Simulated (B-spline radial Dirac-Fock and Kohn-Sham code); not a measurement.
Neutral dubnium. The calculation used Dirac partial waves in the static Dirac–Fock field with Furness–McCarthy exchange, no polarisation or absorption (a B-spline radial atomic code).

A figure with this caption is to be made: «Differential cross section for elastic electron scattering and the Sherman function against angle at 56.8 keV, computed at the marked angles.» What will it show?

At 56.8 keV the cross section is 6.40 bohr²/sr at 5°, 8.4 × 10⁻⁴ at 90° and 7.7 × 10⁻⁴ at 175°, without a marked minimum on this grid; among the marked angles the Sherman function is largest in size at 120° (−0.60); the integral is 1.51 bohr².

The result:

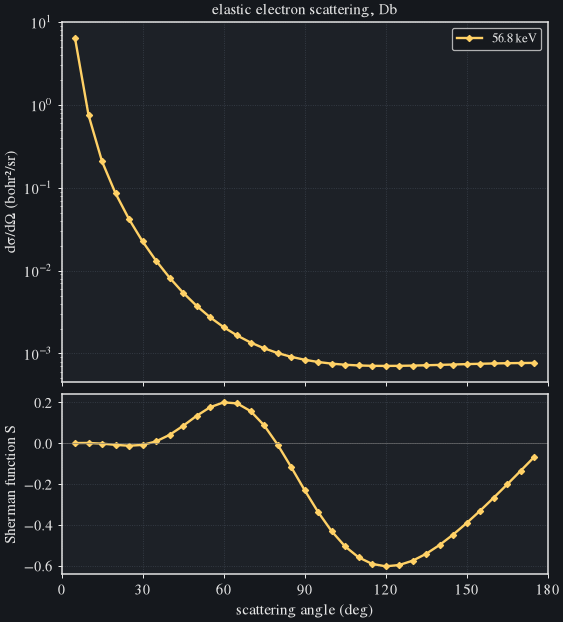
